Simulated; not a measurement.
**Phonon-limited resistivity of ZrZnAg in the AlB2 type**

The plan: relax ZrZnAg in the AlB2 type, check its phonons, and, if the lattice is stable, compute its Eliashberg function and ρ(T).

Method: DFT PBE, scalar-relativistic, plane waves, PAW; PAW set soft_1.

The structure was built from a prototype and need not be the compound's stable phase.

### Step 1. Starting point

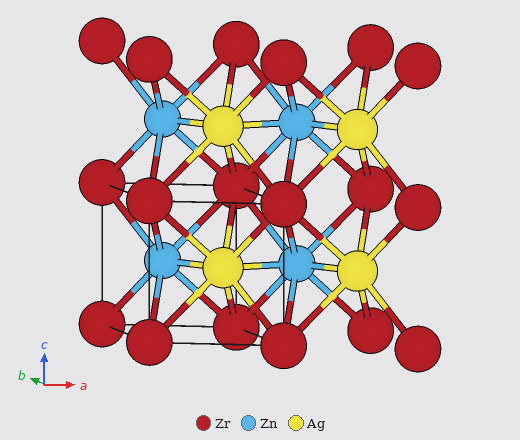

The cell as given, slightly off an axis (zirconium red, zinc blue, silver yellow). 2×1×2 cells are drawn. Some periodic images of atoms are drawn too.

### Step 2. Rough relaxation

Large forces or a large pressure at the start call for a first relaxation with loose thresholds.

input.yaml reads:

```yaml
crystal:
  lattice:
    - [3.93664, 0.0, 0.0]
    - [-1.96832, 3.40923, 0.0]
    - [0.0, 0.0, 4.13348]
  atoms:
    - { symbol: Zr, position: [0.0, 0.0, 0.0] }
    - { symbol: Zn, position: [0.33333333, 0.66666667, 0.5] }
    - { symbol: Ag, position: [0.66666667, 0.33333333, 0.5] }
kpoints:
  mp_grid: { grid: [6, 6, 6] }
hamiltonian:
  xc: pbe
  pseudopotentials: { kind: paw, paw: { folder: soft_1 } }
scf:
  occupations: { method: gaussian, width: 0.1 }
output:
  forces: true
  stress: true
  eigenvalues: true
relax:
  adjacent_minimum: "off"
  f_tol: 0.05
  max_steps: 80
  cell: { stress_tol: 0.5 }
```

Run with:

```console
$ dft run input.yaml --threads 4 --pin off --max-ram 12288MiB --backend cpu --events-out ev --progress --plain --runs-dir out
```

Numbers of over 12 decimals in the logs are rounded to 6 here.

The log of the run:

```text
The last accepted step is kept in <dir> (removed where the run ends without a failure and the disk answers)
Engine: dft, aarch64-unknown-linux-gnu
Pseudopotentials: kind: paw
Pseudopotential: Zr, paw, valence charge 12, recommended cutoff 420 eV (normal), soft_1/Zr.paw
Pseudopotential: Zn, paw, valence charge 12, recommended cutoff 420 eV (normal), soft_1/Zn.paw
Pseudopotential: Ag, paw, valence charge 19, recommended cutoff 420 eV (normal), soft_1/Ag.paw
Functional definition: PBE
  parameter kappa = 0.804
  parameter beta = 0.066725
  exchange = pbe_x(kappa = kappa, mu = beta*pi^2/3)
  correlation = pbe_c(beta = beta)
Crystal: 3 atoms, lattice volume = 55.475 Å³
Basis set: ecut = 420 eV, 1105 PW (Γ), exchange–correlation on 54×54×60 points (8 copies of the dense FFT grid, shifted against one another)
Bands: 26, of which v1, the nominal top of the filled ones, is band 22 counted from 1 (21 counted from 0)
Symmetry: 12 space group operations
Space group: P-6m2 (ITA 187), of the structure as read, at distance tolerance 3.8e-5 Å
k-points: 28 of 216 (time reversal used)
Non-local potential: Zr, projectors of the file, l = 0: 3, l = 1: 2, l = 2: 2, l = 3: 1
Non-local potential: Zn, projectors of the file, l = 0: 2, l = 1: 2, l = 2: 3, l = 3: 1
Non-local potential: Ag, projectors of the file, l = 0: 3, l = 1: 2, l = 2: 2, l = 3: 1
PAW form: soft (Blöchl's): semilocal exchange-correlation on the pseudo side does not see the compensation charge
PAW one-centre angular grid: Zr, 590 points (default); XC on 64 Gauss nodes
PAW one-centre angular grid: Zn, 590 points (default); XC on 64 Gauss nodes
PAW one-centre angular grid: Ag, 590 points (default); XC on 64 Gauss nodes
Initial density: superposition of atomic densities (chi_scale 0.1, normalization cell, long waves kept (reshape's long-wave potential 0.00 eV rms))
Initial wavefunctions: pseudopotential atomic-orbital guess
Functional: x = pbe(κ = 0.804, μ = 0.219515), c = pbe(β = 0.066725)
SCF iter   1: F=—  HF=-15095.983104 eV  |F-HF|=—  |Δ(HF+E_count)|=         —  Δρ=1.70e-1  dr2=2.42e1  ethr=3.10e-3  ⟨swp⟩=5.1  Hψ=2972  notcnv=0
preconditioner: auto → Kerker (q_TF=auto, 2.615 Å⁻¹)  [metal: Δε(μ)=0.002 eV  Ē_g=10.364 eV  σ=0.100 eV  W_gap=0.01  n_scr=20 (ndim 8)  ℏωp=28.6 eV  f_vac=0.000  D(μ)=7.20/eV (n_scr^D=96)]
SCF iter   2: F=—  HF=-15093.577535 eV  |F-HF|=—  |Δ(HF+E_count)|=    2.41e0  Δρ=7.76e-2  dr2=6.30e0  ethr=3.10e-3  ⟨swp⟩=2.0  Hψ=1650  notcnv=0  defer=2
SCF iter   3: F=—  HF=-15092.669091 eV  |F-HF|=—  |Δ(HF+E_count)|=   9.08e-1  Δρ=2.94e-2  dr2=1.02e0  ethr=3.10e-3  ⟨swp⟩=2.1  Hψ=1258  notcnv=0  defer=2
SCF iter   4: F=—  HF=-15092.488888 eV  |F-HF|=—  |Δ(HF+E_count)|=   1.80e-1  Δρ=1.54e-2  dr2=2.39e-1  ethr=2.37e-3  ⟨swp⟩=2.0  Hψ=1439  notcnv=0  defer=4
SCF iter   5: F=—  HF=-15092.429799 eV  |F-HF|=—  |Δ(HF+E_count)|=   5.91e-2  Δρ=4.04e-3  dr2=1.07e-2  ethr=5.55e-4  ⟨swp⟩=2.1  Hψ=1233  notcnv=0  defer=4
SCF iter   6: F=—  HF=-15092.426756 eV  |F-HF|=—  |Δ(HF+E_count)|=   3.04e-3  Δρ=1.15e-3  dr2=4.38e-4  ethr=2.48e-5  ⟨swp⟩=1.9  Hψ=1208  notcnv=0  defer=4
SCF iter   7: F=—  HF=-15092.426869 eV  |F-HF|=—  |Δ(HF+E_count)|=   1.13e-4  Δρ=5.02e-4  dr2=8.90e-5  ethr=1.02e-6  ⟨swp⟩=2.0  Hψ=1062  notcnv=0  defer=4
SCF iter   8: F=—  HF=-15092.426847 eV  |F-HF|=—  |Δ(HF+E_count)|=   2.19e-5  Δρ=8.49e-5  dr2=3.35e-6  ethr=2.07e-7  ⟨swp⟩=2.1  Hψ=964  notcnv=0  defer=4
SCF iter   9: F=—  HF=-15092.426849 eV  |F-HF|=—  |Δ(HF+E_count)|=   1.59e-6  Δρ=3.36e-5  dr2=5.70e-7  ethr=7.79e-9  ⟨swp⟩=2.0  Hψ=1171  notcnv=0  defer=4
SCF iter  10: F=-15092.426849 eV  HF=-15092.426849 eV  |F-HF|=2.11e-8  |Δ(HF+E_count)|=   7.88e-8  Δρ=7.02e-6  dr2=4.31e-8  ethr=2.33e-10  ⟨swp⟩=5.8  Hψ=2917  notcnv=0
the search or the solves at the SCF's close seem to have found levels that the self-consistency loop had missed (the run counts 1). By its estimate they hold under 1e-12 electrons; where the run keeps them, the occupations were computed again with them
SCF 1 converged in 10 iterations: F = -15092.426849 eV  dr2 = 4.31e-8
  greatest PAW one-centre occupation: 1.002 electrons in one spin orbital (limit 2), on the Ag atom at site 2 (counted from 0), in its partial waves of l = 0
relax step   1: F+E_penalty+E_count = -15092.42684887 eV  Δ(F+E_penalty+E_count) = +0.000e0 eV  max|allowed force component| = 1.449e-16 eV/Å  Δτ_max = 0.0000 Å  P = +13.527 GPa  Ω = 55.475 Å³  (10 SCF iters, dr2 threshold 1.00e-7 eV, accepted)
Crystal: 3 atoms, lattice volume = 58.818 Å³
Basis set: ecut = 420 eV, 1141 PW (Γ), exchange–correlation on 54×54×60 points (8 copies of the dense FFT grid, shifted against one another)
Initial density: handed on by an earlier stage of this run
Initial wavefunctions: those handed on with the density
iter 1 solved again at ethr=2.91e-4 eV; its pass at ethr=3.10e-3 eV (dr2=1.25e-1 eV) is discarded
SCF iter   1: F=—  HF=-15093.046102 eV  |F-HF|=—  |Δ(HF+E_count)|=         —  Δρ=1.12e-2  dr2=1.26e-1  ethr=2.91e-4  ⟨swp⟩=1.0  Hψ=4348  notcnv=0
preconditioner: auto → Kerker (q_TF=auto, 2.590 Å⁻¹)  [metal: Δε(μ)=0.022 eV  Ē_g=11.359 eV  σ=0.100 eV  W_gap=0.12  n_scr=20 (ndim 8)  ℏωp=27.8 eV  f_vac=0.000  D(μ)=5.63/eV (n_scr^D=70)]
SCF iter   2: F=—  HF=-15093.023361 eV  |F-HF|=—  |Δ(HF+E_count)|=   2.27e-2  Δρ=5.27e-3  dr2=2.47e-2  ethr=2.91e-4  ⟨swp⟩=2.0  Hψ=962  notcnv=0
SCF iter   3: F=—  HF=-15093.019026 eV  |F-HF|=—  |Δ(HF+E_count)|=   4.33e-3  Δρ=2.25e-3  dr2=5.09e-3  ethr=5.74e-5  ⟨swp⟩=2.0  Hψ=990  notcnv=0
SCF iter   4: F=—  HF=-15093.018240 eV  |F-HF|=—  |Δ(HF+E_count)|=   7.87e-4  Δρ=1.88e-3  dr2=1.26e-3  ethr=1.18e-5  ⟨swp⟩=2.0  Hψ=1166  notcnv=0
SCF iter   5: F=—  HF=-15093.017735 eV  |F-HF|=—  |Δ(HF+E_count)|=   5.05e-4  Δρ=4.42e-4  dr2=1.16e-4  ethr=2.93e-6  ⟨swp⟩=2.0  Hψ=1097  notcnv=0
SCF iter   6: F=—  HF=-15093.017711 eV  |F-HF|=—  |Δ(HF+E_count)|=   2.40e-5  Δρ=1.91e-4  dr2=1.37e-5  ethr=2.69e-7  ⟨swp⟩=2.5  Hψ=1166  notcnv=0
SCF iter   7: F=—  HF=-15093.017710 eV  |F-HF|=—  |Δ(HF+E_count)|=   5.39e-7  Δρ=3.80e-5  dr2=6.78e-7  ethr=3.20e-8  ⟨swp⟩=2.0  Hψ=1069  notcnv=0
SCF iter   8: F=-15093.017710 eV  HF=-15093.017710 eV  |F-HF|=3.13e-8  |Δ(HF+E_count)|=   1.11e-7  Δρ=1.08e-5  dr2=5.79e-8  ethr=6.98e-10  ⟨swp⟩=6.7  Hψ=3490  notcnv=0
SCF 2 converged in 8 iterations: F = -15093.017710 eV  dr2 = 5.79e-8
[...]
[... from here on, the SCF cycles and remarks between the steps are left out ...]
relax step   4: F+E_penalty+E_count = -15093.55837088 eV  Δ(F+E_penalty+E_count) = -2.472e-1 eV  max|allowed force component| = 5.551e-17 eV/Å  Δτ_max = 0.0000 Å  P = +0.312 GPa  Ω = 57.400 Å³  energy of the carried Pulay correction = -1.131e-3 eV  (7 SCF iters, dr2 threshold 3.00e-7 eV, accepted)
relax step   5: F+E_penalty+E_count = -15093.76101247 eV  Δ(F+E_penalty+E_count) = -2.026e-1 eV  max|allowed force component| = 1.727e-16 eV/Å  Δτ_max = 0.0000 Å  P = +0.705 GPa  Ω = 56.070 Å³  energy of the carried Pulay correction = -6.292e-4 eV  (9 SCF iters, dr2 threshold 3.00e-7 eV, accepted)
relax step   6: F+E_penalty+E_count = -15093.89392185 eV  Δ(F+E_penalty+E_count) = -1.329e-1 eV  max|allowed force component| = 5.860e-17 eV/Å  Δτ_max = 0.0000 Å  P = +1.567 GPa  Ω = 54.725 Å³  energy of the carried Pulay correction = -1.061e-4 eV  (8 SCF iters, dr2 threshold 3.00e-7 eV, accepted)
relax step   7: F+E_penalty+E_count = -15093.99259932 eV  Δ(F+E_penalty+E_count) = -9.868e-2 eV  max|allowed force component| = 9.946e-17 eV/Å  Δτ_max = 0.0000 Å  P = +1.423 GPa  Ω = 53.622 Å³  energy of the carried Pulay correction = +3.144e-4 eV  (7 SCF iters, dr2 threshold 3.00e-7 eV, accepted)
relax step   8: F+E_penalty+E_count = -15093.91402873 eV  Δ(F+E_penalty+E_count) = +7.857e-2 eV  max|allowed force component| = 1.542e-18 eV/Å  Δτ_max = 0.0000 Å  P = +0.924 GPa  Ω = 53.319 Å³  energy of the carried Pulay correction = +3.691e-4 eV  (7 SCF iters, dr2 threshold 3.00e-7 eV, rejected (line search))
relax step   9: F+E_penalty+E_count = -15093.98415946 eV  Δ(F+E_penalty+E_count) = +8.440e-3 eV  max|allowed force component| = 5.474e-17 eV/Å  Δτ_max = 0.0000 Å  P = -3.189 GPa  Ω = 55.711 Å³  energy of the carried Pulay correction = -6.621e-4 eV  (8 SCF iters, rejected (line search))
relax step  10: F+E_penalty+E_count = -15093.99990877 eV  Δ(F+E_penalty+E_count) = -7.309e-3 eV  max|allowed force component| = 5.320e-17 eV/Å  Δτ_max = 0.0000 Å  P = +0.940 GPa  Ω = 53.665 Å³  energy of the carried Pulay correction = +2.717e-4 eV  (8 SCF iters, accepted)
relax step  11: F+E_penalty+E_count = -15094.00113718 eV  Δ(F+E_penalty+E_count) = -1.228e-3 eV  max|allowed force component| = 9.637e-17 eV/Å  Δτ_max = 0.0000 Å  P = -0.034 GPa  Ω = 54.132 Å³  energy of the carried Pulay correction = +5.808e-5 eV  (6 SCF iters, dr2 threshold 3.00e-7 eV, accepted)
relax step  12: F+E_penalty+E_count = -15094.03114931 eV  Δ(F+E_penalty+E_count) = -3.001e-2 eV  max|allowed force component| = 9.946e-17 eV/Å  Δτ_max = 0.0000 Å  P = +0.948 GPa  Ω = 54.132 Å³  stress off target by 1.47e0 GPa  SCF on the basis re-selected at this cell (its energy is not comparable with the rows above)  (6 SCF iters)
relax step  13: F+E_penalty+E_count = -15094.03401569 eV  Δ(F+E_penalty+E_count) = -2.866e-3 eV  max|allowed force component| = 1.172e-16 eV/Å  Δτ_max = 0.0000 Å  P = +0.193 GPa  Ω = 54.498 Å³  energy of the carried Pulay correction = -1.838e-4 eV  (6 SCF iters, dr2 threshold 3.00e-7 eV, accepted)
iter 1 solved again at ethr=2.27e-7 eV; its pass at ethr=3.10e-3 eV (dr2=9.77e-5 eV) is discarded
SCF iter   1: F=—  HF=-15094.034184 eV  |F-HF|=—  |Δ(HF+E_count)|=         —  Δρ=1.14e-4  dr2=2.05e-7  ethr=2.27e-7  ⟨swp⟩=3.0  Hψ=4800  notcnv=0
preconditioner: auto → none  [metal: Δε(μ)=0.037 eV  Ē_g=11.511 eV  σ=0.100 eV  W_gap=0.20  n_scr=8 (ndim 8)  ℏωp=28.9 eV  f_vac=0.000  D(μ)=1.37/eV (n_scr^D=6)]
SCF iter   2: F=—  HF=-15094.034206 eV  |F-HF|=—  |Δ(HF+E_count)|=   2.19e-5  Δρ=5.96e-5  dr2=1.27e-7  ethr=4.78e-10  ⟨swp⟩=2.1  Hψ=1276  notcnv=0
SCF iter   3: F=—  HF=-15094.034212 eV  |F-HF|=—  |Δ(HF+E_count)|=   5.87e-6  Δρ=1.65e-5  dr2=5.40e-8  ethr=2.95e-10  ⟨swp⟩=2.0  Hψ=1089  notcnv=0
iter 4 did not close the SCF: its close was put off for the readings that it lacked (scf_convergence_deferred on its scf_iter line)
SCF iter   4: F=-15094.034212 eV  HF=-15094.034212 eV  |F-HF|=5.24e-9  |Δ(HF+E_count)|=   1.81e-7  Δρ=1.76e-6  dr2=1.84e-10  ethr=1.26e-10  ⟨swp⟩=2.0  Hψ=1016  notcnv=0
iter 5 did not close the SCF: its close was put off for the readings that it lacked (scf_convergence_deferred on its scf_iter line)
SCF iter   5: F=-15094.034212 eV  HF=-15094.034212 eV  |F-HF|=2.47e-10  |Δ(HF+E_count)|=   5.04e-9  Δρ=4.18e-7  dr2=1.19e-11  ethr=1.00e-12  ⟨swp⟩=2.3  Hψ=1058  notcnv=0
SCF iter   6: F=-15094.034212 eV  HF=-15094.034212 eV  |F-HF|=3.64e-12  |Δ(HF+E_count)|=  2.51e-10  Δρ=6.05e-8  dr2=1.04e-12  ethr=1.00e-12  ⟨swp⟩=2.0  Hψ=1804  notcnv=0
SCF 14 converged in 6 iterations: F = -15094.034212 eV  dr2 = 1.04e-12
relax step  14: F+E_penalty+E_count = -15094.03421214 eV  Δ(F+E_penalty+E_count) = -1.965e-4 eV  max|allowed force component| = 1.203e-16 eV/Å  Δτ_max = 0.0000 Å  P = +0.191 GPa  Ω = 54.498 Å³  stress off target by 2.39e-1 GPa  SCF on the basis re-selected at this cell (its energy is not comparable with the rows above)  (6 SCF iters)
basis re-selected at this cell: Δ(F+E_penalty+E_count) = -1.965e-4 eV, ΔP = -0.002 GPa vs the last step (what re-selecting the basis moved, of the pressure what is left beyond the Pulay correction that the steps carried, after the strain that the cell walked since its last selection, with what the two solves' SCF thresholds leave and, on support functions, any second-order correction that the steps lacked; it is no m [...]
SCF converged after 6 iterations
Free energy (F): -15094.034212 eV
Harris-Foulkes:  -15094.034212 eV  (|F-HF|=3.64e-12)
Internal energy: -15094.027357 eV  (E = F + TS)
E sigma→0 (E₀):  -15094.030785 eV
Entropy (-TS):   -0.006855 eV (-2.285 meV/atom)
Fermi energy:    14.495321 eV
--- Per-component energies (eV) ---
  E_band       = -297.863719
  E_kinetic    = 930.099614
  E_local      = -4806.711787  (includes V_loc(G=0)·N_el)
  E_nonlocal   = 920.530365
  E_hartree    = 2050.974085
  E_xc         = -393.526405
  E_vxc        = -437.007983  (∫ρ·V_xc dr)
  E_paw        = -8812.161111  (= ΣΔE_a)
  E_vpaw       = -1006.722237  (= ΣTr[D̂ρ^β])
  E_aug_tail   = 0.000117  (compensation charges beyond the density's cutoff)
  E_ewald      = -4983.232235
  E_smearing   = -0.006855  (= −TS)
  E_closure    = 0.000000  (closes the sum)
  Σ components = -15094.034212   (vs F -15094.034212, Δ=0.00e0)
--- Forces (eV/Å), atoms counted from 1 ---
  atom   1  Zr     0.00000000     0.00000000     0.00000000
  atom   2  Zn    -0.00000000     0.00000000     0.00000000
  atom   3  Ag     0.00000000    -0.00000000     0.00000000
  max |Σ_I F_I| component: 8.33e-17 eV/Å
--- Stress (GPa, compression-positive) ---
        0.238800       0.000000       0.000000
        0.000000       0.238800       0.000000
        0.000000       0.000000       0.094973
  P = ⅓ Tr σ = 0.1909 GPa (1.909 kbar)
--- Band table (eV; the first three rows and the last of 28) ---
  k-point 0: bands = [... 18 lower, 10.1429, 13.0573, 13.0573, 13.3503, 16.9626, 18.1783, 18.1783, 19.0731]
  k-point 1: bands = [... 18 lower, 9.8148, 13.7199, 13.7199, 14.2836, 16.4807, 16.4807, 17.2491, 20.5228]
  k-point 2: bands = [... 18 lower, 10.1143, 14.7542, 15.0022, 15.0022, 15.2683, 15.2683, 18.1679, 19.1290]
  k-point 27: bands = [... 18 lower, 11.2642, 12.7711, 13.6279, 14.3489, 15.4588, 17.3995, 18.0452, 18.3410]
--- Relaxed structure (12 steps of the walk, 10 accepted, 2 SCFs on fresh bases) ---
  F+E_penalty+E_count = -15094.03421214 eV   max|allowed force component| = 1.203e-16 eV/Å   (the final SCF, on the basis selected at the relaxed cell)
  cell:  # Å, volume = 54.4976 Å³
    - [4.627391, 0, 0.0]
    - [-2.313695, 4.007438, 0.0]
    - [0.0, 0.0, 2.938832]
  atoms:
    - { symbol: Zr, position: [0, 0, 0.0] }
    - { symbol: Zn, position: [0.333333, 0.666667, 0.5] }
    - { symbol: Ag, position: [0.666667, 0.333333, 0.5] }
```

Elapsed: 21 s, on 4 threads of Arm Neoverse V1, shared host; peak memory 0.41 GiB.

Step by step:

```
step  energy less that of the first step (eV)  largest force component (eV/Å)  pressure (GPa)  volume (Å³)
   1                                   0.0000                          0.0000           13.53        55.48
   2                                  -0.5909                          0.0000            2.40        58.82
   3                                  -0.8843                          0.0000            0.59        58.48
   4                                  -1.1315                          0.0000            0.31        57.40
   5                                  -1.3342                          0.0000            0.70        56.07
   6                                  -1.4671                          0.0000            1.57        54.72
   7                                  -1.5657                          0.0000            1.42        53.62
   8                                  -1.4872                          0.0000            0.92        53.32
   9                                  -1.5573                          0.0000           -3.19        55.71
  10                                  -1.5731                          0.0000            0.94        53.67
  11                                  -1.5743                          0.0000           -0.03        54.13
 12*                                  -1.6043                          0.0000            0.95        54.13
  13                                  -1.6072                          0.0000            0.19        54.50
 14*                                  -1.6074                          0.0000            0.19        54.50
```

Relaxation steps marked * repeat the geometry before them on a plane-wave basis chosen anew for their cell, so energy and pressure can jump there. Relaxation steps 8, 9 were tried and not accepted.

Forces are held to the 12 operations that the run works with; a distortion that breaks them can't arise in this run.

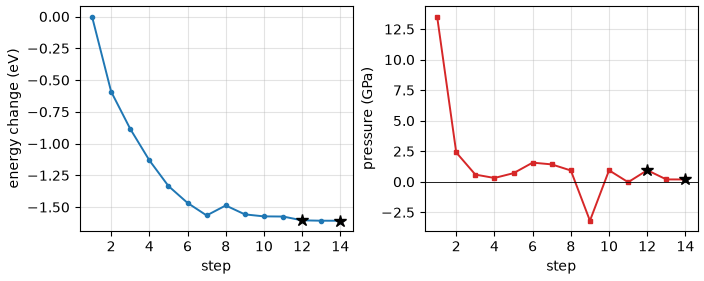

Energy and pressure along the relaxation. Stars mark steps on a basis chosen anew.

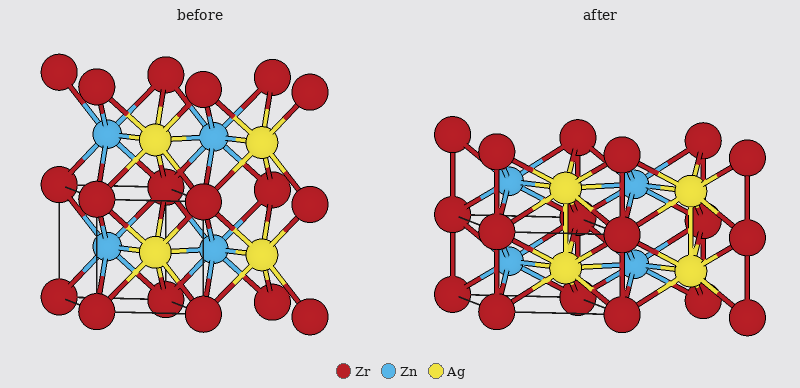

The structure before and after the relaxation, drawn at the same scale.

```csv
cell as run,before,after,change
a (Å),3.937,4.627,+17.5 %
b (Å),3.937,4.627,+17.5 %
c (Å),4.133,2.939,-28.9 %
volume (Å³/atom),18.49,18.17,-1.8 %
```

The relaxed structure:

```
Zr Zn Ag
1.0
     4.62739    0.00000    0.00000
    -2.31370    4.00744    0.00000
     0.00000    0.00000    2.93883
Zr Zn Ag
1 1 1
Direct
  0.00000 0.00000 0.00000
  0.33333 0.66667 0.50000
  0.66667 0.33333 0.50000
```

Numbers from this step:

```yaml
pressure: 0.1909 GPa
volume_per_atom: 18.17 Å³/atom
metallic_on_mesh: yes
gap_on_the_k_mesh: 0 eV
```

The largest force is now zero by symmetry and the largest stress component 0.24 GPa.

### Step 3. Relaxation

The structure is brought to rest under this functional.

input.yaml, the sections that differ from step 2:

```yaml
crystal:
  lattice:
    - [4.6273906854, 0.0, 0.0]
    - [-2.3136953427, 4.0074378868, 0.0]
    - [0.0, 0.0, 2.9388321135]
  atoms:
    - { symbol: Zr, position: [0.0, 0.0, 0.0] }
    - { symbol: Zn, position: [0.3333333333, 0.6666666667, 0.5] }
    - { symbol: Ag, position: [0.6666666667, 0.3333333333, 0.5] }
kpoints:
  mp_grid: { grid: [9, 9, 10] }
relax:
  adjacent_minimum: "off"
  f_tol: 0.005
  max_steps: 80
  cell: { stress_tol: 0.05 }
# hamiltonian, scf, output: as in step 2
```

The log of the run:

```text
[the first part of the log is left out]
  E_vxc        = -437.113116  (∫ρ·V_xc dr)
  E_paw        = -8812.134819  (= ΣΔE_a)
  E_vpaw       = -1006.690610  (= ΣTr[D̂ρ^β])
  E_aug_tail   = 0.000123  (compensation charges beyond the density's cutoff)
  E_ewald      = -4992.035252
  E_smearing   = -0.013656  (= −TS)
  E_closure    = -0.000000  (closes the sum)
  Σ components = -15094.052614   (vs F -15094.052614, Δ=0.00e0)
[...]
--- Stress (GPa, compression-positive) ---
        0.018230       0.000000       0.000000
        0.000000       0.018230       0.000000
       -0.000000       0.000000      -0.011339
  P = ⅓ Tr σ = 0.0084 GPa (0.084 kbar)
--- Band table (eV; the first three rows and the last of 72) ---
[...]
--- Relaxed structure (4 steps of the walk, 4 accepted, 1 SCFs on fresh bases) ---
[...]
cell:  # Å, volume = 54.2213 Å³
    - [4.629031, 1.8212108731052545e-19, 0]
    - [-2.314516, 4.008859, 0]
    - [0, 0, 2.921855]
  atoms:
    - { symbol: Zr, position: [0, 0, 0.0] }
    - { symbol: Zn, position: [0.333333, 0.666667, 0.5] }
    - { symbol: Ag, position: [0.666667, 0.333333, 0.5] }
```

It took 16 s on 4 threads; peak memory 0.48 GiB; 61 s of CPU time.

Relaxation path:

```
step  energy less that of the first step (eV)  largest force component (eV/Å)  pressure (GPa)  volume (Å³)
   1                                   0.0000                          0.0000           -0.44        54.50
   2                                  -0.0007                          0.0000            0.46        53.98
   3                                  -0.0009                          0.0000            0.03        54.21
   4                                  -0.0009                          0.0000            0.01        54.22
   5                                  -0.0008                          0.0000            0.01        54.22
```

The log counts 1 steps on a newly chosen plane-wave basis, not all of them marked here; energy and pressure can jump at such steps.

| conventional cell, symmetrised | before | after | change |
| --- | --- | --- | --- |
| a (Å) | 4.627 | 4.629 | +0.0 % |
| b (Å) | 4.627 | 4.629 | +0.0 % |
| c (Å) | 2.939 | 2.922 | -0.6 % |
| volume (Å³/atom) | 18.17 | 18.07 | -0.5 % |

Final coordinates:

```xyz
3
Lattice="4.6290 0.0000 0.0000 -2.3145 4.0089 0.0000 0.0000 0.0000 2.9219" Properties=species:S:1:pos:R:3 pbc="T T T"
Zr    0.0000    0.0000    0.0000
Zn    0.0000    2.6726    1.4609
Ag    2.3145    1.3363    1.4609
```

Numbers from this step:

```
pressure        : 0.008374 GPa
volume per atom : 18.07 Å³/atom
```

The largest force is now zero by symmetry and the largest stress component 0.018 GPa.

[end of part 1 of 3]

[Logs are printed without paths, hosts, clocks, repeated set-up lines and the standing remarks that a program may print on its own settings, such as how far it seeks lower states.]

[Hosts, paths, dates, database ids (printed as entryN), source tags and the programs' standing remarks are cut or masked in the printed files.]
